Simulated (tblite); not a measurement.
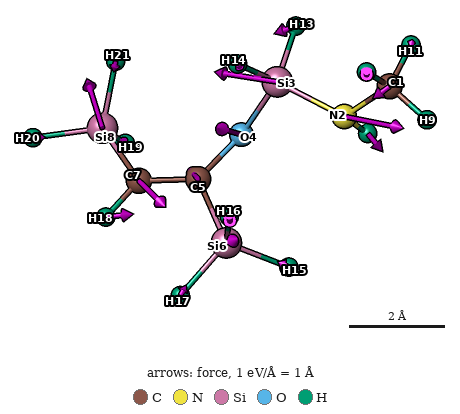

Starting geometry of C₃H₁₃NOSi₃ with the computed forces as purple arrows. Style: ball-and-stick. Shown at a tilt.

These are results of GFN2-xTB geometry optimisation, gas phase in tblite 0.8.0, not measurements. 

**What follows when this structure is relaxed?**

It isn't relaxed: the largest force vector, on the N atom, is 1.61 eV/Å. The final displacements have little in common with the starting forces (cosine between the two patterns 0.18). The energy falls by 0.462 eV in 137 geometry steps. The largest move after the best rigid fit is that of an H atom, 0.78 Å. By element the largest moves are H 0.78 Å, O 0.51 Å, Si 0.18 Å, C 0.17 Å, N 0.13 Å. Near-neighbour distances that change, for instance: O–Si 1.678 → 1.617 Å, C–O 1.411 → 1.361 Å, C–Si 1.831 → 1.877 Å, H–Si 1.500 → 1.463 Å. Among the angles between lasting bonds that change: Si–O–C 121.4° → 135.2°, O–Si–H 109.5° → 98.3°, Si–C–H 111.6° → 121.9°. Among other motions, groups turn about C–O by about 30°, O–Si by about 25°, C–Si by about 20°.

Run time: the GFN2-xTB geometry optimisation behind this (21 atoms in its input) took 2.3 s of wall time on one thread of Arm Neoverse N1, with a peak memory of 0.18 GiB. The host was shared with other jobs.
